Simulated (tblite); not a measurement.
**Frequency calculation, with input and output: C2H12BN2Si2**

The run: frequency calculation of C2H12BN2Si2, multiplicity 2, SMILES CBN([SiH3])[SiH]NC. Method and program: GFN2-xTB harmonic vibrations, gas phase (tblite 0.8.0).

It belongs to a series of runs on one base structure; here: H removed from Si.

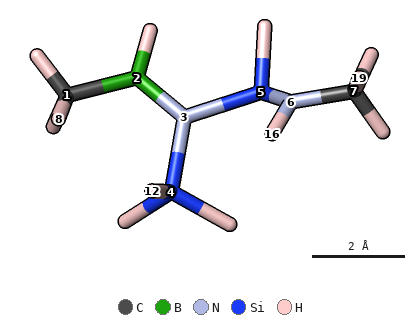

Figure 1. The structure as given in the input (stick view, seen at a tilt; atoms are numbered from 1 in the order of the input).

The input:
```
{"job": {"kind": "ir", "xc": "GFN2-xTB", "basis": "xTB"}, "charge": 0, "multiplicity": 2}
C     -2.974508     0.824963    -0.742122
B     -1.505411     0.456047    -1.200296
N     -0.625762    -0.259963    -0.367183
Si    -1.119414    -0.953904     1.161804
Si     1.051640    -0.508271    -0.862396
N      2.029777     0.114012     0.417229
C      3.464019    -0.009612     0.432427
H     -3.026285     1.125814     0.302910
H     -3.624201    -0.044038    -0.847668
H     -3.411519     1.621054    -1.341486
H     -1.128463     0.767097    -2.270542
H     -1.147958     0.089139     2.196872
H     -2.433718    -1.578538     1.028182
H     -0.117986    -1.969972     1.501499
H      1.380672     0.295156    -2.045319
H      1.641215     0.148973     1.348880
H      3.801224    -0.950784     0.880688
H      3.827390     0.025737    -0.591643
H      3.909484     0.816342     0.990702
```

The first line tells a small driver script what to run in tblite; the rest is the geometry in Å.

Machine: 1 CPU thread, shared host.

Launched with:
```bash
OMP_NUM_THREADS=1 python <driver script> task.json out
```

Log:
```
mode    cm-1     km/mol
  1      41.4      0.19
  2      68.6      0.32
  3      82.1      0.75
  4      84.2      0.36
  5     127.7      1.28
  6     140.3      1.77
  7     155.0      2.56
  8     200.9      0.31
  9     231.3      1.53
 10     262.9      0.34
 11     296.0      5.40
 12     392.3     11.87
 13     487.1     62.05
 14     542.5     18.46
 15     570.1      2.52
 16     582.6    112.09
 17     606.3     71.81
 18     616.5      4.58
 19     643.1     90.58
 20     778.7     85.31
 21     788.2    213.11
 22     802.2    173.55
 23     815.6    393.24
 24     859.1     46.15
 25     873.8    133.41
 26     913.0    147.77
 27     998.9    117.58
 28    1060.5     33.56
 29    1106.8      3.37
 30    1123.8     77.55
 31    1157.8     71.54
 32    1323.3    548.22
 33    1350.9     40.03
 34    1386.6     23.19
 35    1421.3      1.39
 36    1491.4      3.74
 37    1497.8      1.04
 38    1501.8      3.68
 39    1506.1      1.07
 40    2180.9    256.58
 41    2192.0    381.34
 42    2220.6    309.49
 43    2267.9    277.77
 44    2571.1    204.92
 45    2908.5     69.57
 46    2973.0     53.19
 47    2994.9     40.98
 48    3013.7     52.71
 49    3027.3     34.05
 50    3037.6     29.09
 51    3429.8      7.76
```

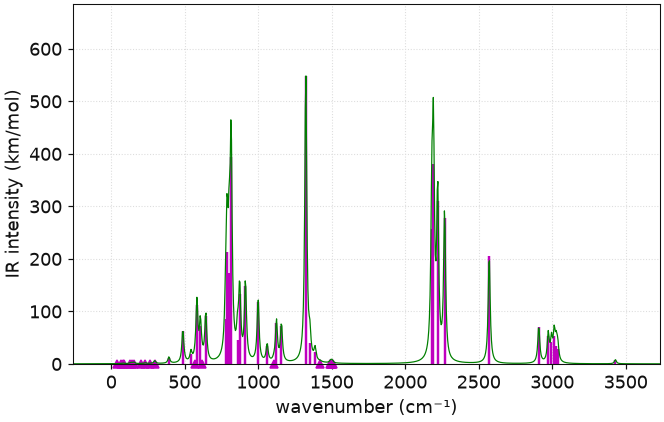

Figure 2. Harmonic infrared spectrum, unscaled: sticks (degenerate modes added up, dark ones marked on the axis) with a Lorentzian envelope of 16 cm⁻¹ full width, scaled to the tallest stick. 51 modes from 41 to 3430 cm⁻¹, none imaginary. The strongest line is at 1323 cm⁻¹ (548 km/mol).

Summary:

```tsv
quantity	value
outcome	converged
total energy	−570.5725 eV
zero-point energy	88.2130 kcal/mol
wall time	0.8 s
peak memory	0.18 GiB
```

Hardware used: one thread of Arm Neoverse V1. The machine was shared with other jobs.
